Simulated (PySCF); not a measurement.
# C8H22N2Si: electronic structure in real space, part 2 of 4

For C8H22N2Si, the scripts below analyse its density (charges, bond critical points, surface potential), measure its response to a uniform field and localise its valence orbitals.

PySCF 2.14.0; Gaussian basis, gas phase.

## Step 3: What the saved matrices give

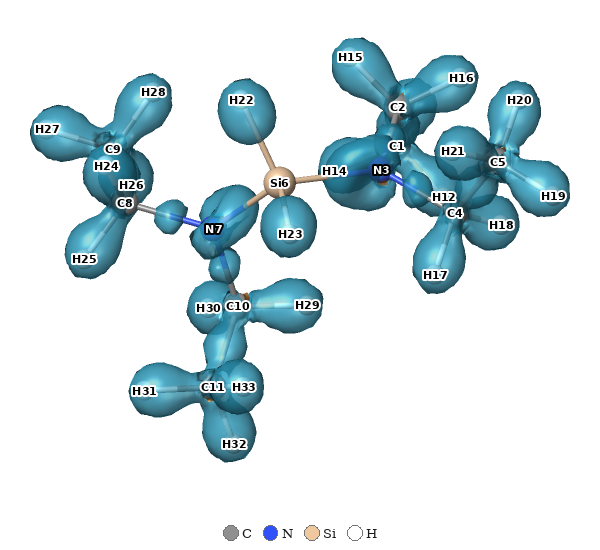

Deformation density (molecule less spherical, spin-averaged free atoms at the same positions), surfaces at ±0.2 e/Å³; light blue: gain, orange: loss.

Describe the bonding that the map shows.

The five largest and four smallest: C10–H29: +0.67 e/Å³ at the bond critical point (bond length 1.09 Å, Mayer order 0.9). C8–H24: +0.67 e/Å³ at the bond critical point (bond length 1.09 Å, Mayer order 0.9). C4–H17: +0.67 e/Å³ at the bond critical point (bond length 1.09 Å, Mayer order 0.9). C2–H15: +0.66 e/Å³ at the bond critical point (bond length 1.09 Å, Mayer order 0.9). C2–H16: +0.66 e/Å³ at the bond critical point (bond length 1.10 Å, Mayer order 0.9). Si6–H22: +0.19 e/Å³ at the bond critical point (bond length 1.47 Å, Mayer order 0.9). Si6–H23: +0.19 e/Å³ at the bond critical point (bond length 1.47 Å, Mayer order 0.9). N3–Si6: +0.11 e/Å³ at the bond critical point (bond length 1.72 Å, Mayer order 1.0). Si6–N7: +0.11 e/Å³ at the bond critical point (bond length 1.72 Å, Mayer order 1.0). In all, 6.5 electrons are displaced relative to the promolecule. A small or negative value marks a very polar bond or one between electron-rich atoms, whose free-atom densities already overlap strongly.

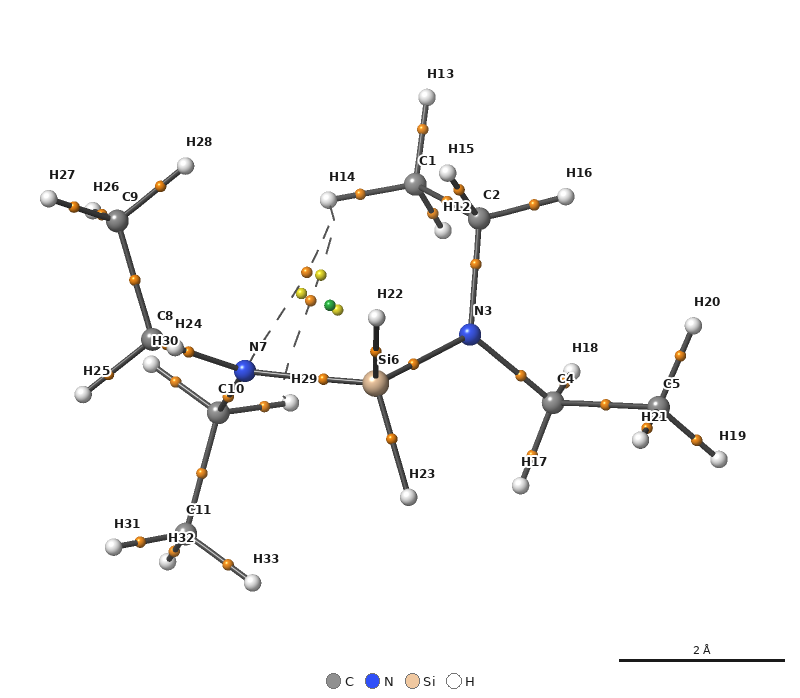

Molecular graph of the electron density (QTAIM): bond paths, bond critical points (orange), ring points (yellow, if any) and cage points (green); weak paths are dashed.

How many critical points of each kind are there, and does the count close?

33 nuclei, 34 bond, 3 ring and 1 cage critical points: 33 − 34 + 3 − 1 = 1, as the Poincaré–Hopf relation requires.

Tabulate density, Laplacian, ellipticity and energy density at the bond critical points (atomic units).

```json
{"bond": "C10–H29", "length (Å)": "1.092", "ρ (a.u.)": "0.279", "∇²ρ (a.u.)": "−0.96", "ε": "0.02", "H (a.u.)": "−0.278"}
{"bond": "C8–H24", "length (Å)": "1.091", "ρ (a.u.)": "0.279", "∇²ρ (a.u.)": "−0.96", "ε": "0.02", "H (a.u.)": "−0.278"}
{"bond": "C4–H17", "length (Å)": "1.092", "ρ (a.u.)": "0.278", "∇²ρ (a.u.)": "−0.95", "ε": "0.02", "H (a.u.)": "−0.277"}
{"bond": "C2–H15", "length (Å)": "1.093", "ρ (a.u.)": "0.278", "∇²ρ (a.u.)": "−0.95", "ε": "0.02", "H (a.u.)": "−0.276"}
{"bond": "C1–H14", "length (Å)": "1.086", "ρ (a.u.)": "0.276", "∇²ρ (a.u.)": "−0.94", "ε": "0.00", "H (a.u.)": "−0.275"}
{"bond": "C2–H16", "length (Å)": "1.096", "ρ (a.u.)": "0.276", "∇²ρ (a.u.)": "−0.93", "ε": "0.02", "H (a.u.)": "−0.271"}
{"bond": "C8–H25", "length (Å)": "1.096", "ρ (a.u.)": "0.275", "∇²ρ (a.u.)": "−0.93", "ε": "0.02", "H (a.u.)": "−0.271"}
{"bond": "C4–H18", "length (Å)": "1.096", "ρ (a.u.)": "0.275", "∇²ρ (a.u.)": "−0.93", "ε": "0.02", "H (a.u.)": "−0.270"}
{"bond": "C10–H30", "length (Å)": "1.096", "ρ (a.u.)": "0.275", "∇²ρ (a.u.)": "−0.93", "ε": "0.02", "H (a.u.)": "−0.270"}
{"bond": "C5–H21", "length (Å)": "1.087", "ρ (a.u.)": "0.275", "∇²ρ (a.u.)": "−0.93", "ε": "0.00", "H (a.u.)": "−0.273"}
{"bond": "C11–H33", "length (Å)": "1.087", "ρ (a.u.)": "0.275", "∇²ρ (a.u.)": "−0.92", "ε": "0.00", "H (a.u.)": "−0.273"}
{"bond": "N3–C4", "length (Å)": "1.442", "ρ (a.u.)": "0.275", "∇²ρ (a.u.)": "−0.82", "ε": "0.04", "H (a.u.)": "−0.338"}
{"bond": "C9–H28", "length (Å)": "1.087", "ρ (a.u.)": "0.275", "∇²ρ (a.u.)": "−0.93", "ε": "0.00", "H (a.u.)": "−0.272"}
{"bond": "C5–H20", "length (Å)": "1.087", "ρ (a.u.)": "0.274", "∇²ρ (a.u.)": "−0.92", "ε": "0.00", "H (a.u.)": "−0.271"}
{"bond": "C9–H26", "length (Å)": "1.088", "ρ (a.u.)": "0.274", "∇²ρ (a.u.)": "−0.92", "ε": "0.00", "H (a.u.)": "−0.271"}
{"bond": "C11–H31", "length (Å)": "1.088", "ρ (a.u.)": "0.274", "∇²ρ (a.u.)": "−0.92", "ε": "0.00", "H (a.u.)": "−0.271"}
{"bond": "N7–C8", "length (Å)": "1.444", "ρ (a.u.)": "0.274", "∇²ρ (a.u.)": "−0.81", "ε": "0.04", "H (a.u.)": "−0.332"}
{"bond": "N7–C10", "length (Å)": "1.444", "ρ (a.u.)": "0.274", "∇²ρ (a.u.)": "−0.80", "ε": "0.03", "H (a.u.)": "−0.332"}
{"bond": "C2–N3", "length (Å)": "1.445", "ρ (a.u.)": "0.274", "∇²ρ (a.u.)": "−0.81", "ε": "0.04", "H (a.u.)": "−0.331"}
{"bond": "C1–H12", "length (Å)": "1.088", "ρ (a.u.)": "0.274", "∇²ρ (a.u.)": "−0.91", "ε": "0.00", "H (a.u.)": "−0.270"}
{"bond": "C5–H19", "length (Å)": "1.087", "ρ (a.u.)": "0.273", "∇²ρ (a.u.)": "−0.92", "ε": "0.00", "H (a.u.)": "−0.270"}
{"bond": "C9–H27", "length (Å)": "1.087", "ρ (a.u.)": "0.273", "∇²ρ (a.u.)": "−0.91", "ε": "0.00", "H (a.u.)": "−0.270"}
{"bond": "C11–H32", "length (Å)": "1.087", "ρ (a.u.)": "0.273", "∇²ρ (a.u.)": "−0.91", "ε": "0.00", "H (a.u.)": "−0.270"}
{"bond": "C1–H13", "length (Å)": "1.088", "ρ (a.u.)": "0.273", "∇²ρ (a.u.)": "−0.91", "ε": "0.00", "H (a.u.)": "−0.270"}
{"bond": "C4–C5", "length (Å)": "1.530", "ρ (a.u.)": "0.249", "∇²ρ (a.u.)": "−0.58", "ε": "0.04", "H (a.u.)": "−0.200"}
{"bond": "C1–C2", "length (Å)": "1.530", "ρ (a.u.)": "0.248", "∇²ρ (a.u.)": "−0.58", "ε": "0.04", "H (a.u.)": "−0.200"}
{"bond": "C8–C9", "length (Å)": "1.530", "ρ (a.u.)": "0.248", "∇²ρ (a.u.)": "−0.58", "ε": "0.04", "H (a.u.)": "−0.200"}
{"bond": "C10–C11", "length (Å)": "1.530", "ρ (a.u.)": "0.248", "∇²ρ (a.u.)": "−0.58", "ε": "0.04", "H (a.u.)": "−0.200"}
{"bond": "N3–Si6", "length (Å)": "1.716", "ρ (a.u.)": "0.128", "∇²ρ (a.u.)": "+0.73", "ε": "0.19", "H (a.u.)": "−0.045"}
{"bond": "Si6–N7", "length (Å)": "1.720", "ρ (a.u.)": "0.127", "∇²ρ (a.u.)": "+0.71", "ε": "0.20", "H (a.u.)": "−0.045"}
```
(4 weaker kinds are left out.)

What kind of interaction is C1–H14?

Shared-shell (covalent): ρ = 0.276, ∇²ρ = −0.94, H = −0.275 a.u.

Are there bond paths between atoms that aren't covalently bonded?

Yes: N7–H14 (2.98 Å, ρ = 0.005); H14–H29 (2.52 Å, ρ = 0.005).

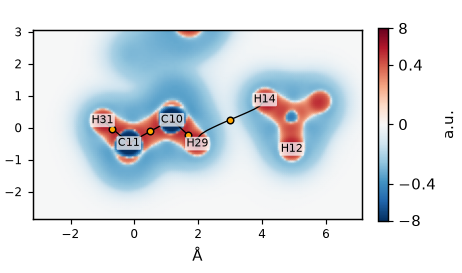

Negative Laplacian of the density (−∇²ρ) in the plane of C10, C11, H12, H14, H29 and H31 (red positive, blue negative, colour scale in a.u., logarithmic beyond ±0.04), with bond paths and bond critical points (dots).

Sort the bonds in the plane by the sign of ∇²ρ at their critical points.

Concentrated (∇²ρ < 0): C10–H29 (−0.96 a.u.); C11–H31 (−0.92 a.u.); C10–C11 (−0.58 a.u.). Depleted (∇²ρ > 0): H14–H29 (+0.02 a.u., H = +0.001).

Where along C10–H29 does the critical point lie?

0.70 Å from C10 and 0.40 Å from H29.

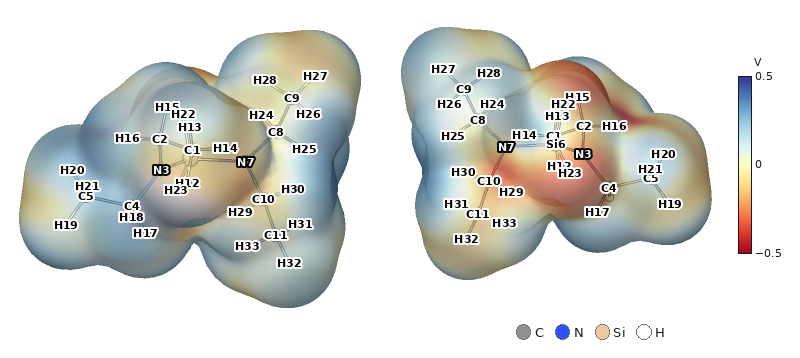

Electrostatic potential on the surface of electron density 0.001 a.u. (back view left, front view right).

Where are the extremes of the potential on the surface?

Highest: 0.36 V, 1.4 Å from H18. Further maxima include 0.36 V, 1.4 Å from H16; 0.36 V, 1.4 Å from H30. Lowest: −0.45 V, about equally far (2.0 Å) from N3, H15 and H22. Further minima include −0.35 V, about equally far (2.1 Å) from N7, H24, H25, H31 and H33; −0.32 V, 1.5 Å from H23.

What volume does the surface enclose, and what is the dipole moment?

About 272 Å³; the dipole moment is 0.7 D.

(Continued in part 3 of 4.)

Time and hardware: 3 timed runs behind this (inputs of 33 atoms) needed 37 to 94 s of wall time each, on one thread of Intel Xeon 6975P-C (Granite Rapids). The hosts were shared, so the times are rough.
